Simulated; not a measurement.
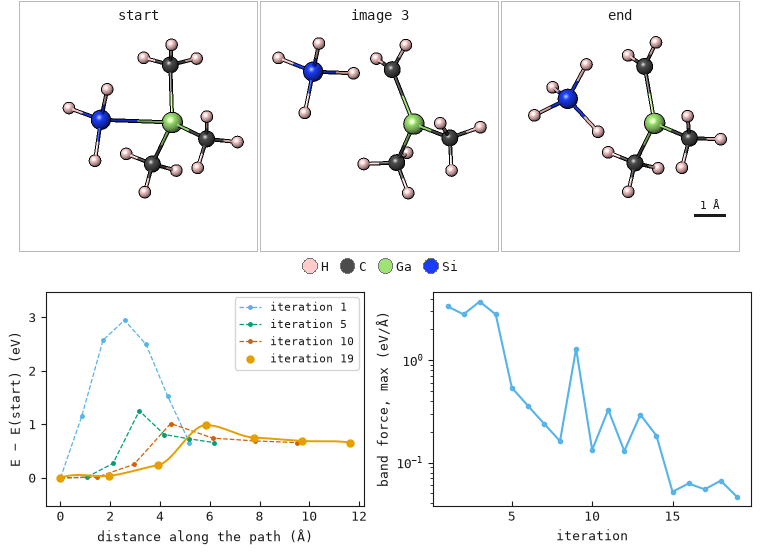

A search for the minimum-energy path of C$_{3}$H$_{12}$GaSi (multiplicity 2) by the nudged elastic band. Images are numbered from 0 (start) to 6 (end). The plot follows the band through its iterations. A ball-and-stick model, seen at a tilt.

Level of theory: UKS PBE0-D4/def2-SVP.

The input:
```yaml
crystal:
  periodic: [false, false, false]
  atoms:
    - {symbol: H, position_ang: [-1.588376, 2.011631, 0.501237]}
    - {symbol: C, position_ang: [-0.643878, 1.761260, 0.988618]}
    - {symbol: Ga, position_ang: [0.407146, 0.418850, -0.037028]}
    - {symbol: C, position_ang: [1.824024, -0.624769, 0.890706]}
    - {symbol: C, position_ang: [0.382324, 0.474263, -2.026122]}
    - {symbol: Si, position_ang: [-1.541968, -1.590149, 0.145800]}
    - {symbol: H, position_ang: [-0.054620, 2.683250, 1.051852]}
    - {symbol: H, position_ang: [-0.849310, 1.436218, 2.010618]}
    - {symbol: H, position_ang: [2.082980, -1.541209, 0.356538]}
    - {symbol: H, position_ang: [2.729086, -0.008622, 0.939568]}
    - {symbol: H, position_ang: [1.548947, -0.879842, 1.916168]}
    - {symbol: H, position_ang: [-0.593210, 0.762608, -2.422844]}
    - {symbol: H, position_ang: [1.105297, 1.228745, -2.356787]}
    - {symbol: H, position_ang: [0.678148, -0.477041, -2.473076]}
    - {symbol: H, position_ang: [-1.747706, -1.840123, 1.593333]}
    - {symbol: H, position_ang: [-0.986419, -2.768998, -0.562503]}
    - {symbol: H, position_ang: [-2.752665, -1.046071, -0.516077]}
basis:
  gaussian: {orbitals: def2-SVP}
magnetization: {spin_polarized: true, initial_magnetization: 1}
hamiltonian: {xc: pbe0, dispersion: d4}
neb:
  images: 5
  climbing: true
  max_iterations: 40
  initial_path: idpp
  final_atoms:
    - {symbol: H, position_ang: [-0.607846, -1.356763, -0.172319]}
    - {symbol: C, position_ang: [-0.635826, 1.584545, 0.956101]}
    - {symbol: Ga, position_ang: [0.688697, 0.565779, -0.060623]}
    - {symbol: C, position_ang: [2.084984, -0.414689, 0.931547]}
    - {symbol: C, position_ang: [0.702384, 0.741514, -2.026441]}
    - {symbol: Si, position_ang: [-2.023177, -1.361305, 0.315261]}
    - {symbol: H, position_ang: [-1.386188, 2.224881, 0.495911]}
    - {symbol: H, position_ang: [-0.678498, 1.599774, 2.043656]}
    - {symbol: H, position_ang: [2.441008, -1.285123, 0.376962]}
    - {symbol: H, position_ang: [2.945081, 0.241551, 1.097394]}
    - {symbol: H, position_ang: [1.729213, -0.743158, 1.910124]}
    - {symbol: H, position_ang: [-0.291356, 0.966985, -2.418542]}
    - {symbol: H, position_ang: [1.365278, 1.562511, -2.316937]}
    - {symbol: H, position_ang: [1.073840, -0.163789, -2.510797]}
    - {symbol: H, position_ang: [-2.037050, -1.140431, 1.779391]}
    - {symbol: H, position_ang: [-2.578112, -2.704134, -0.000026]}
    - {symbol: H, position_ang: [-2.792631, -0.318148, -0.400664]}
```

Run as
```bash
dft run in.yaml --threads 4 --pin off --events-out ev --progress --plain --max-ram 66560MiB --backend cuda --devices 0, --max-vram 37GiB
```

### Did the band converge, and can the barrier be trusted?

The run is converged, with reservations. The band converged in 19 iterations. The largest component of the band force went from 3.4 to 0.047 eV/Å. The climbing image converged on the top of the path. Its curvatures weren't checked. The largest force component is 0.33 eV/Å at the start and 0.35 eV/Å at the end; an end with forces this large is no minimum, and the barrier measured from it can be far off. The first iteration put the highest image at 2.95 eV. The highest point, image 3, lies 0.99 eV above the start and 0.33 eV above the end; the end is at +0.66 eV relative to the start.

The run took about 300 s of wall time on a shared GPU.

Hardware used: one NVIDIA H100 GPU, with 4 threads of AMD EPYC 7R13. The host and GPU were shared, and the program was a development build.
